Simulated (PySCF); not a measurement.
Geometry relaxation, with input and output: LiO

The run: geometry relaxation of LiO (lithium oxide), multiplicity 2. Method and program: SVWN5/def2-SVP, UKS (PySCF 2.14.0).

The geometry comes from this level: PBE0-D4/def2-TZVP symmetrised. Figures and captions count atoms from 1; the log counts them from 0 in places.

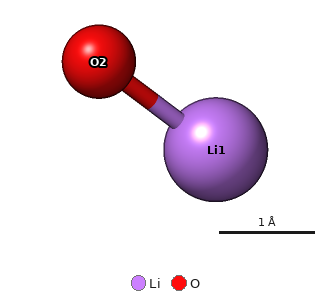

Fig. 1: The structure as given in the input (ball-and-stick view, seen at an oblique angle; atoms are numbered from 1 in the order of the input). Sticks mark near contacts. Bond lengths as drawn: Li–O 1.68 Å.

## The input (run.py)
```python
import numpy
from pyscf import gto, dft, symm
from pyscf.hessian import thermo
from pyscf.geomopt.geometric_solver import kernel as optimise

mol = gto.Mole()
mol.atom = '''
Li     0.000000     0.000000    -1.588012
O      0.000000     0.000000     1.588012
'''
mol.charge = 0
mol.max_memory = 1860
mol.spin = 1
mol.verbose = 3
mol.unit = 'bohr'
mol.basis = 'def2-svp'
mol.build()

calc0 = dft.UKS(mol)
calc0.xc = 'svwn'
calc0.grids.level = 4
calc0.conv_tol = 1e-10
converged, mol_eq = optimise(calc0, maxsteps=80)
print('converged:', converged)
print(mol_eq.tostring())

calc0.reset(mol_eq)
mol = mol_eq
calc0.kernel()
e_tot = calc0.e_tot
print('E = %.10f Eh' % e_tot)
hess = calc0.Hessian().kernel()
modes = thermo.harmonic_analysis(mol, hess)
print('frequencies (1/cm)', numpy.round(modes['freq_wavenumber'], 1))
symm.geom.TOLERANCE = 1e-3  # for the symmetry number
th = thermo.thermo(calc0, modes['freq_au'], 298.15, 101325)
thermo.dump_thermo(mol, th)
```

Hardware: 1 thread of Arm Neoverse V2, 24 GiB of memory available, shared host.

Launched with:
```bash
OMP_NUM_THREADS=1 python run.py
```

## Log
```
#|     Arguments passed to driver run_optimizer():      |#
customengine              <pyscf.geomopt.geometric_solver.PySCFEngine object>
maxiter                   80
----------------------------------------------------------
Custom engine selected.
Bonds will be generated from interatomic distances less than 1.20 times sum of covalent radii
6 internal coordinates being used (instead of 6 Cartesians)
Internal coordinate system (atoms numbered from 1):
Distance 1-2
Translation-X 1-2
Translation-Y 1-2
Translation-Z 1-2
Rotation-A 1-2
Rotation-B 1-2
Rotation-C 1-2
<class 'geometric.internal.Distance'> : 1
<class 'geometric.internal.TranslationX'> : 1
<class 'geometric.internal.TranslationY'> : 1
<class 'geometric.internal.TranslationZ'> : 1
<class 'geometric.internal.RotationA'> : 1
<class 'geometric.internal.RotationB'> : 1
<class 'geometric.internal.RotationC'> : 1
> ===== Optimization Info: ====
> Job type: Energy minimization
> Maximum number of optimization cycles: 80
> Initial / maximum trust radius (Angstrom): 0.100 / 0.300
> Convergence Criteria:
> Will converge when all 5 criteria are reached:
>  |Delta-E| < 1.00e-06
>  RMS-Grad  < 3.00e-04
>  Max-Grad  < 4.50e-04
>  RMS-Disp  < 1.20e-03
>  Max-Disp  < 1.80e-03
> === End Optimization Info ===

Geometry optimization cycle 1
Cartesian coordinates (Angstrom)
 Atom        New coordinates             dX        dY        dZ
  Li   0.000000   0.000000  -0.840340    0.000000  0.000000  0.000000
   O   0.000000   0.000000   0.840340    0.000000  0.000000  0.000000

WARN: HOMO -0.391141375314053 >= LUMO -0.391141375314053

WARN: HOMO -0.00343854220478129 >= LUMO -0.00279268795094675

WARN: HOMO -0.132722136396918 >= LUMO -0.132699510588462

WARN: HOMO -0.138462693410204 >= LUMO -0.137791156034702

converged SCF energy = -81.9164502911369  <S^2> = 0.75472371  2S+1 = 2.0047181
--------------- UKS_Scanner gradients ---------------
         x                y                z
0 Li     0.0000000000     0.0000000000    -0.0072204213
1 O    -0.0000000000    -0.0000000000     0.0072138471
----------------------------------------------
cycle 1: E = -81.9164502911  dE = -81.9165  norm(grad) = 0.0102066
Step    0 : Gradient = 7.217e-03/7.220e-03 (rms/max) Energy = -81.9164502911
Hessian Eigenvalues: 5.00000e-02 5.00000e-02 5.00000e-02 ... 5.00000e-02 5.00000e-02 1.89658e-01

Geometry optimization cycle 2
Cartesian coordinates (Angstrom)
 Atom        New coordinates             dX        dY        dZ
  Li  -0.000000  -0.000000  -0.830202   -0.000000 -0.000000  0.010138
   O   0.000000   0.000000   0.830341    0.000000  0.000000 -0.009999
converged SCF energy = -81.9166355216371  <S^2> = 0.75451081  2S+1 = 2.0045057
--------------- UKS_Scanner gradients ---------------
         x                y                z
0 Li    -0.0000000000    -0.0000000000    -0.0024346924
1 O     0.0000000000    -0.0000000000     0.0024262975
----------------------------------------------
cycle 2: E = -81.9166355216  dE = -0.000185231  norm(grad) = 0.00343724
Step    1 : Displace = 1.007e-02/1.007e-02 (rms/max) Trust = 1.000e-01 (=) Grad = 2.430e-03/2.435e-03 (rms/max) E (change) = -81.9166355216 (-1.852e-04) Quality = 1.349
Hessian Eigenvalues: 4.99992e-02 5.00000e-02 5.00000e-02 ... 5.00000e-02 5.00000e-02 1.25789e-01

Geometry optimization cycle 3
Cartesian coordinates (Angstrom)
 Atom        New coordinates             dX        dY        dZ
  Li   0.000000  -0.000000  -0.824955    0.000000  0.000000  0.005246
   O  -0.000000   0.000000   0.825362   -0.000000  0.000000 -0.004979
converged SCF energy = -81.9166573940481  <S^2> = 0.75440819  2S+1 = 2.0044033
--------------- UKS_Scanner gradients ---------------
         x                y                z
0 Li    -0.0000000000     0.0000000000     0.0001917428
1 O    -0.0000000000    -0.0000000000    -0.0002007570
----------------------------------------------
cycle 3: E = -81.916657394  dE = -2.18724e-05  norm(grad) = 0.000277612
Step    2 : Displace = 5.113e-03/5.113e-03 (rms/max) Trust = 1.414e-01 (+) Grad = 1.963e-04/2.008e-04 (rms/max) E (change) = -81.9166573940 (-2.187e-05) Quality = 0.931
Hessian Eigenvalues: 4.99929e-02 5.00000e-02 5.00000e-02 ... 5.00000e-02 5.00000e-02 1.35957e-01

Geometry optimization cycle 4
Cartesian coordinates (Angstrom)
 Atom        New coordinates             dX        dY        dZ
  Li   0.000000  -0.000000  -0.825252    0.000000 -0.000000 -0.000297
   O   0.000000   0.000000   0.825829    0.000000  0.000000  0.000467
converged SCF energy = -81.9166575263096  <S^2> = 0.75441543  2S+1 = 2.0044106
--------------- UKS_Scanner gradients ---------------
         x                y                z
0 Li    -0.0000000000     0.0000000000    -0.0000091142
1 O    -0.0000000000    -0.0000000000     0.0000001288
----------------------------------------------
cycle 4: E = -81.9166575263  dE = -1.32262e-07  norm(grad) = 9.11515e-06
```

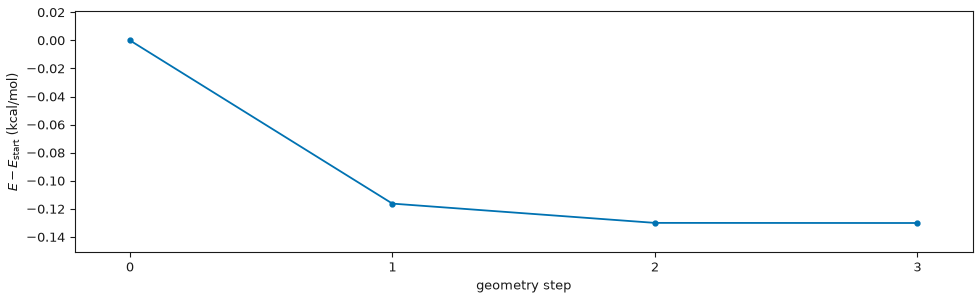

Fig. 2: Progress of the relaxation, step by step (steps are counted from 0). The energy falls by 0.13 kcal/mol in 3 geometry steps. Largest force component: 0.37 eV/Å at the start, 0.00047 eV/Å at the end. The largest moves after the best rigid fit, 0.015 Å, are those of Li1 and O2. By element the largest moves are Li 0.015 Å, O 0.015 Å. Distances before and after: Li1–O2 1.681 → 1.651 Å. (Atoms are counted from 1 in the order of the input.)

```
Step    3 : Displace = 3.817e-04/3.817e-04 (rms/max) Trust = 2.000e-01 (+) Grad = 6.445e-06/9.114e-06 (rms/max) E (change) = -81.9166575263 (-1.323e-07) Quality = 0.930
Hessian Eigenvalues: 4.99929e-02 5.00000e-02 5.00000e-02 ... 5.00000e-02 5.00000e-02 1.35957e-01
Converged! =D

converged: True
Li          0.00000000       -0.00000000       -0.82525203
O           0.00000000        0.00000000        0.82582894

WARN: HOMO -0.394471042629728 >= LUMO -0.394471042629728

WARN: HOMO -0.0050154785531319 >= LUMO -0.00428465154965592

WARN: HOMO -0.135577285065264 >= LUMO -0.135559772962947

WARN: HOMO -0.140883620207662 >= LUMO -0.140198208027948

converged SCF energy = -81.9166575268926  <S^2> = 0.75441548  2S+1 = 2.0044106
E = -81.9166575269 Eh
frequencies (1/cm) [871.1]
temperature 298.1500 [K]
pressure 101325.00 [Pa]
Rotational constants [GHz] inf 38.30034 38.30034
Symmetry number 1
Zero-point energy (ZPE) 0.00198 [Eh]   5210.389 [J/mol]
                           tot       elec      trans        rot        vib
Entropy [J/mol/K]       204.862      5.763    147.818     50.625      0.655
Cv [J/mol/K]             23.048      0.000     12.472      8.314      2.262
Cp [J/mol/K]             31.363      0.000     20.786      8.314      2.262
Internal energy [J/mol]                      3718.434   2478.956   5368.439
Internal energy [Eh]   -81.91225  -81.91666
Enthalpy [J/mol]                             6197.391   2478.956   5368.439
Enthalpy [Eh]          -81.91131
Gibbs free energy [J/mol]                  -37874.430 -12615.035   5173.073
Gibbs free energy [Eh] -81.93457
```

## Trajectory as extended XYZ (Å, eV, eV/Å), 4 frames, from step=0 to step=3
```
2
Properties=species:S:1:pos:R:3:forces:R:3 step=0 energy=-2229.06017
Li    0.0000    0.0000   -0.8403    0.0000   0.0000   0.3713
O     0.0000    0.0000    0.8403    0.0000   0.0000  -0.3710
2
Properties=species:S:1:pos:R:3:forces:R:3 step=1 energy=-2229.06521
Li    0.0000    0.0000   -0.8302    0.0000   0.0000   0.1252
O     0.0000    0.0000    0.8303    0.0000   0.0000  -0.1248
2
Properties=species:S:1:pos:R:3:forces:R:3 step=2 energy=-2229.06580
Li    0.0000    0.0000   -0.8250    0.0000   0.0000  -0.0099
O     0.0000    0.0000    0.8254    0.0000   0.0000   0.0103
2
Properties=species:S:1:pos:R:3:forces:R:3 step=3 energy=-2229.06581
Li    0.0000    0.0000   -0.8253    0.0000   0.0000   0.0005
O     0.0000    0.0000    0.8258    0.0000   0.0000   0.0000
```

## Results in brief

| quantity | value |
| --- | --- |
| outcome | converged |
| total energy | −81.916658 hartree |
| basis functions | 23 |
| ⟨S²⟩ | 0.754 |
| zero-point energy | 0.001985 hartree |
| dipole moment | 5.48 D |
| wavenumbers, lowest and highest | 871 cm⁻¹ |
| wall time | 6.3 s |
| peak memory | 0.35 GiB |
